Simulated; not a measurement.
# States layer by layer in CdSe (0001), 2 units

The density of states of CdSe (0001), 2 units, projected onto the atoms of each layer (PBEsol, 12 × 12 k-points in the plane). Symbols along the top name the layers, the dashed line is the valence edge. The brightest or darkest 1 % of values share one colour.

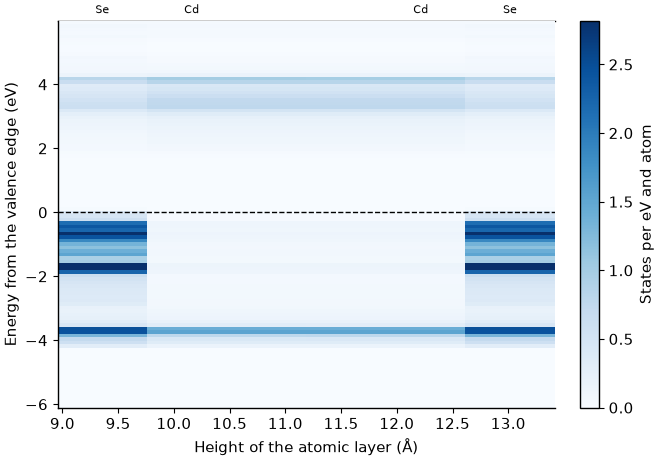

On this mesh of k-points the gap is 1.61 eV, and no layer has states in it. In the top 1 eV of the valence band the Se layers at 9.4 and 13.0 Å have the most states per atom (1.67 per eV), in the lowest 1 eV of the conduction band the Cd layers at 10.2 and 12.2 Å (0.08). Only some of the empty bands were computed, so the map stops below the last of them and may lack states near its top.

Run time: 6.1 s on 8 threads of Arm Neoverse V1, shared host (SCF and DOS, PBEsol, CdSe, 4 atoms, k-mesh 12×12×1, cutoff 420 eV).
